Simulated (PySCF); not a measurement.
# C$_{4}$H$_{7}$NOSi: what the fields show

Input file:

```
{"job": {"kind": "uv", "xc": "B3LYP", "basis": "def2-SVPD", "nstates": 8, "ntriplets": 3}, "charge": 0, "multiplicity": 1}
C     -0.099263    -0.514558    -2.886881
C     -0.007230    -0.260230    -1.715469
Si     0.111528     0.139750     0.094424
C      0.010600    -1.433677     1.150976
N      1.603557     0.944441     0.381443
C     -1.436322     1.248106     0.426218
O     -1.363228     2.385974     0.821260
H     -0.175736    -0.738910    -3.912332
H      0.880685    -2.058750     0.978865
H     -0.034579    -1.208523     2.212803
H     -0.868929    -2.018076     0.899555
H      1.726527     1.888525     0.052183
H      2.093972     0.808489     1.249930
H     -2.442259     0.816964     0.224860
```

Run with:

```sh
OMP_NUM_THREADS=1 python probes_run.py task.json out
```

Geometry: GFN2-xTB.

Method: B3LYP/def2-SVPD, SCF density, gas phase (PySCF 2.14.0).

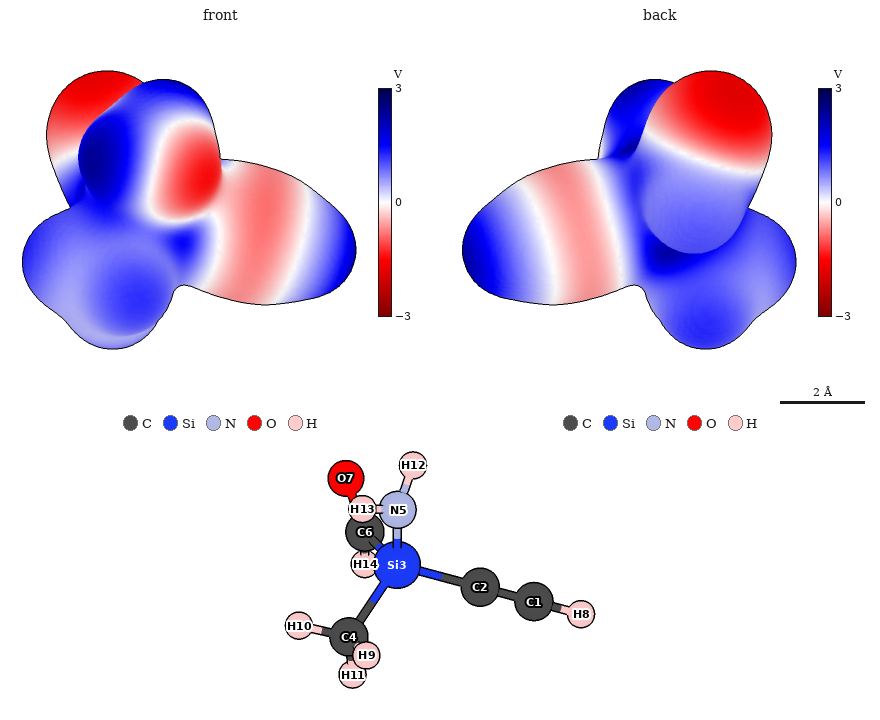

Figure 1. The electrostatic potential painted on the density surface at 0.004 e/bohr³, seen from the front and from behind; red is negative and blue positive. The bare structure is drawn below in the same view.

Where is the surface potential most negative and most positive?

The most negative region (about −1.8 V, or −42 kcal/mol for a unit charge) lies over O7, the most positive (about +2.3 V, or +53 kcal/mol for a unit charge) over Si3 and H13. O7 is a likely acceptor of a hydrogen bond.

What dipole moment does the calculation give?

Its dipole moment is 2.19 D.

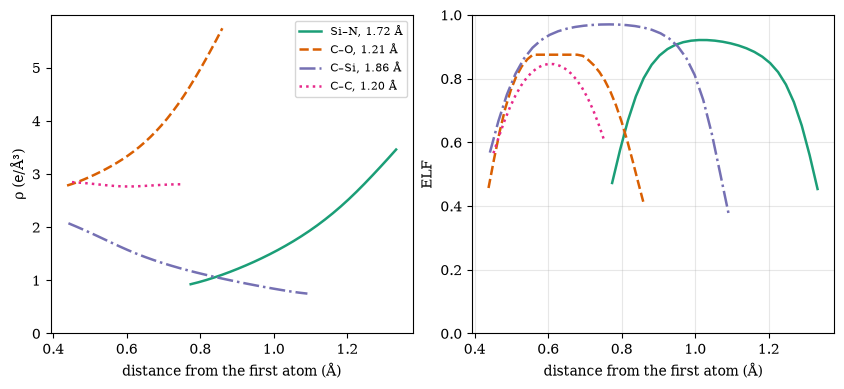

Figure 2. Electron density and electron localisation function along straight lines between neighbouring atoms. The curves leave out the atomic cores.

What kind of bonding do the profiles show?

Si–N (1.72 Å): ρ is about 1.1 e/Å³ halfway; the ELF peaks at about 0.90 between the atoms (a shared but strongly polarised pair).
C–O (1.21 Å): the density is about 3.3 e/Å³ at the midpoint; the ELF peaks at about 0.90 between the atoms; a multiple bond.
C–Si (1.86 Å): ρ at the midpoint is about 0.93 e/Å³; the ELF peaks at about 1 between the atoms: a shared electron pair.
C–C (1.20 Å): ρ at the midpoint is about 2.8 e/Å³; the ELF peaks at about 0.85 between the atoms (a short, multiple covalent bond).

The TDDFT B3LYP/def2-SVPD run behind this (14 atoms in its input) took 1.7 min of wall time on one thread of Intel Xeon at 2.5 GHz, with a peak memory of 0.82 GiB. The host was shared with other jobs.
